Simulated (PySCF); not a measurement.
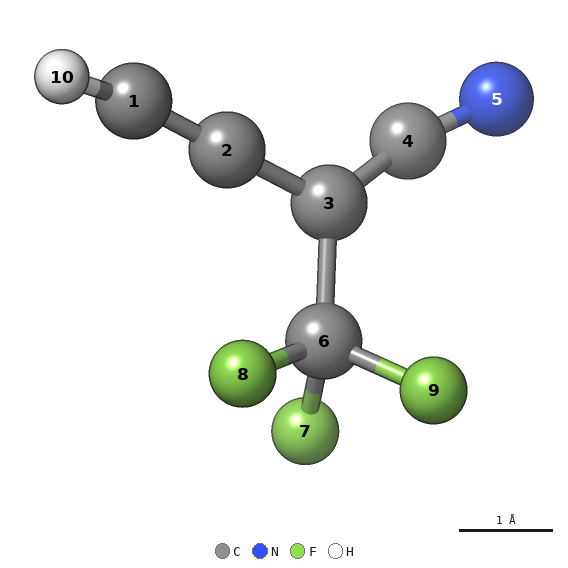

Atoms carry their numbers in the input. Charge −1, singlet. Geometry: a frame of a GFN2-xTB molecular-dynamics simulation, not a minimum.

List the bonds and their lengths.

```
  bond  length (Å)   order
 C1–C2       1.242  triple
C1–H10       1.080  single
 C2–C3       1.416  single
 C3–C4       1.379  single
 C3–C6       1.515  single
 C4–N5       1.154  triple
 C6–F7       1.375  single
 C6–F8       1.378  single
 C6–F9       1.465  single
```

The PBE0/pcSseg-1 NMR shielding run behind this (10 atoms in its input) took 41 s (wall time) on one thread (processor not recorded).
